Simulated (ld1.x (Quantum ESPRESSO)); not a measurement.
**Rn: pseudopotential generation**

System: radon (Rn, Z = 86), core [Xe] 4f14 5d10, reference valence 6s2 6p5 (an ion of charge +1), valence charge 8.
Method: RRKJ potential, PBE, scalar-relativistic, made with ld1.x (Quantum ESPRESSO) 7.5.

### Input file
```
 &input
   title='Rn', zed=86., rel=1, dft='PBE', iswitch=3,
   config='[Xe] 4f14 5d10 6s2 6p5 6d-2',
   nld=3, rlderiv=2.35, eminld=-4.0, emaxld=5.0, deld=0.02
 /
 &inputp
   pseudotype=2, tm=.false., rho0=0.01, lloc=2,
   nlcc=.false.,
   file_pseudopw='Rn.UPF', file_wfcaegen='ae.wfc', file_wfcncgen='nc.wfc', file_beta='beta', file_chi='chi'
 /
3
6S  1  0   2.00   0.00  0.85  0.85  0.0
6P  2  1   5.00   0.00  2.15  2.15  0.0
6D  3  2  -2.00   0.05  1.80  1.80  0.0
 &test
   configts(1)='6s2 6p5'
 /
```

Hardware: 1 CPU thread, shared host.

Launched with:
```bash
ld1.x < Rn.in > Rn.out
```

### The program's output
```
     Program LD1 v.7.5
     --------------------------- All-electron run ----------------------------

     Rn
     scalar relativistic calculation

     atomic number is 86.00
     dft =PBE   lsd =0 sic =0 latt =0  beta=0.20 tr2=1.0E-14
     Exchange-correlation= PBE
                           (   1   4   3   4   0   0   0)
     mesh =1285 r(mesh) =  99.05277 a.u. xmin = -7.00 dx = 0.01250
     1 Ry =  13.60569312 eV, c = 137.03599908

     n l     nl                  e(Ry)          e(Ha)          e(eV)
     1 0     1S 1( 2.00)     -7251.5462     -3625.7731    -98662.3119
     2 0     2S 1( 2.00)     -1321.0250      -660.5125    -17973.4614
     2 1     2P 1( 6.00)     -1119.7387      -559.8694    -15234.8216
     3 0     3S 1( 2.00)      -324.5055      -162.2527     -4415.1222
     3 1     3P 1( 6.00)      -267.6162      -133.8081     -3641.1034
     4 0     4S 1( 2.00)       -77.8926       -38.9463     -1059.7829
     4 1     4P 1( 6.00)       -59.2752       -29.6376      -806.4795
     3 2     3D 1(10.00)      -213.2532      -106.6266     -2901.4576
     5 0     5S 1( 2.00)       -15.5128        -7.7564      -211.0620
     5 1     5P 1( 6.00)       -10.0831        -5.0416      -137.1881
     4 2     4D 1(10.00)       -38.8643       -19.4321      -528.7755
     4 3     4F 1(14.00)       -16.6190        -8.3095      -226.1131
     5 2     5D 1(10.00)        -4.0891        -2.0446       -55.6354
     6 0     6S 1( 2.00)        -2.2624        -1.1312       -30.7816
     6 1     6P 1( 5.00)        -1.1720        -0.5860       -15.9454

     final scf error:  6.0E-15 reached in  24 iterations

     Etot =  -47112.339363 Ry,  -23556.169681 Ha, -640996.031673 eV

     Ekin =   54072.259285 Ry,   27036.129643 Ha,  735690.566301 eV
     Encl = -118191.247935 Ry,  -59095.623968 Ha,-1608073.849234 eV
     Eh   =   17845.178607 Ry,    8922.589303 Ha,  242796.023850 eV
     Exc  =    -838.529319 Ry,    -419.264660 Ha,  -11408.772590 eV

     normalization and overlap integrals

     s(1S/1S) =  1.000000  <r> =   0.0150  <r2> =    0.0003  r(max) =   0.0092
     s(2S/2S) =  1.000000  <r> =   0.0632  <r2> =    0.0047  r(max) =   0.0534
     s(2P/2P) =  1.000000  <r> =   0.0580  <r2> =    0.0041  r(max) =   0.0449
     s(3S/3S) =  1.000000  <r> =   0.1631  <r2> =    0.0304  r(max) =   0.1508
     s(3P/3P) =  1.000000  <r> =   0.1660  <r2> =    0.0320  r(max) =   0.1527
     s(4S/4S) =  1.000000  <r> =   0.3565  <r2> =    0.1434  r(max) =   0.3356
     s(4P/4P) =  1.000000  <r> =   0.3817  <r2> =    0.1654  r(max) =   0.3572
     s(3D/3D) =  1.000000  <r> =   0.1506  <r2> =    0.0265  r(max) =   0.1235
     s(5S/5S) =  1.000000  <r> =   0.7686  <r2> =    0.6608  r(max) =   0.7194
     s(5P/5P) =  1.000000  <r> =   0.8705  <r2> =    0.8519  r(max) =   0.8051
     s(4D/4D) =  1.000000  <r> =   0.3987  <r2> =    0.1832  r(max) =   0.3617
     s(4F/4F) =  1.000000  <r> =   0.4071  <r2> =    0.1963  r(max) =   0.3192
     s(5D/5D) =  1.000000  <r> =   1.0750  <r2> =    1.3226  r(max) =   0.9353
     s(6S/6S) =  1.000000  <r> =   1.8362  <r2> =    3.7823  r(max) =   1.6416
     s(6P/6P) =  1.000000  <r> =   2.3481  <r2> =    6.2435  r(max) =   2.0302

     ------------------------ End of All-electron run ------------------------

     --------------------- Generating NC pseudopotential ---------------------

      Generating local pot.: lloc=2, matching radius rcloc =   1.8000

      Wfc   6S  rcut= 0.857  Estimated cut-off energy=       96.82 Ry
      Using 4 Bessel functions for this wfc, rho(0) = 0.010
     l=   0 Node at 0.21940251
      This function has    1 nodes for 0 < r <    0.857

 %%%%%%%%%%%%%%%%%%%%%%%%%%%%%%%%%%%%%%%%%%%%%%%%%%%%%%%%%%%%%%%%%%%%%%%%%%%%%%
     Error in routine compute_phi (1):
     phi has nodes before r_c
 %%%%%%%%%%%%%%%%%%%%%%%%%%%%%%%%%%%%%%%%%%%%%%%%%%%%%%%%%%%%%%%%%%%%%%%%%%%%%%

     stopping ...
```

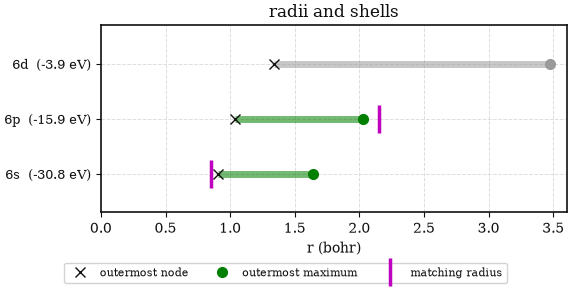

*Outer shells of the all-electron reference atom: each bar runs from the outermost node (or the nucleus) to the outermost maximum of u(r); the tick is the radius chosen for the pseudo-wave. Shells without a tick have no pseudo-wave of their own. Levels, nodes and maxima are from ld1.x, scalar-relativistic.*

- Radii against the shells: 6s: 0.85 bohr, inside the outermost node; 6p: 2.15 bohr, outside the maximum.

### Outcome

| quantity | value |
| --- | --- |
| outcome | ended with an error |

### What went wrong

The generator stopped with the message “compute_phi: phi has nodes before r_c”. In words: the RRKJ expansion in Bessel functions gave a pseudo-wave with a node inside its radius. The 6s radius (0.850 bohr) lies inside the outermost all-electron node (0.904 bohr).

The calculation behind this lasted 0.11 s of wall time on one thread (processor not recorded).
